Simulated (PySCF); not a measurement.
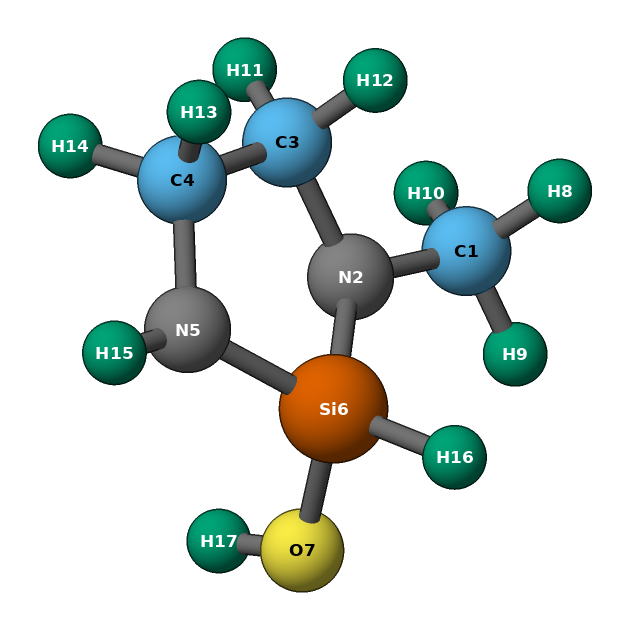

Geometry: a frame of a GFN2-xTB molecular-dynamics simulation, not a minimum. Level of theory: GIAO PBE0/pcSseg-1 NMR shielding, non-relativistic, gas phase (PySCF 2.14.0). Principal shieldings σ11 ≤ σ22 ≤ σ33, span Ω = σ33 − σ11, skew κ = 3(σiso − σ22)/Ω.

Give the shielding tensors of the C atoms.

```json
{"atom": "C1", "σ11": "119.3", "σ22": "143.2", "σ33": "182.4", "σiso": "148.3", "Ω": "63.1", "κ": "0.24"}
{"atom": "C3", "σ11": "105.6", "σ22": "123.3", "σ33": "166.4", "σiso": "131.8", "Ω": "60.8", "κ": "0.42"}
{"atom": "C4", "σ11": "127.2", "σ22": "132.4", "σ33": "165.8", "σiso": "141.8", "Ω": "38.6", "κ": "0.73"}
```

Shieldings and span in ppm.

The PBE0/pcSseg-1 NMR shielding run behind this (17 atoms in its input) took 35 s of wall time on one thread of Arm Neoverse N1, with a peak memory of 0.83 GiB. The host was shared with other jobs, which can slow a run.
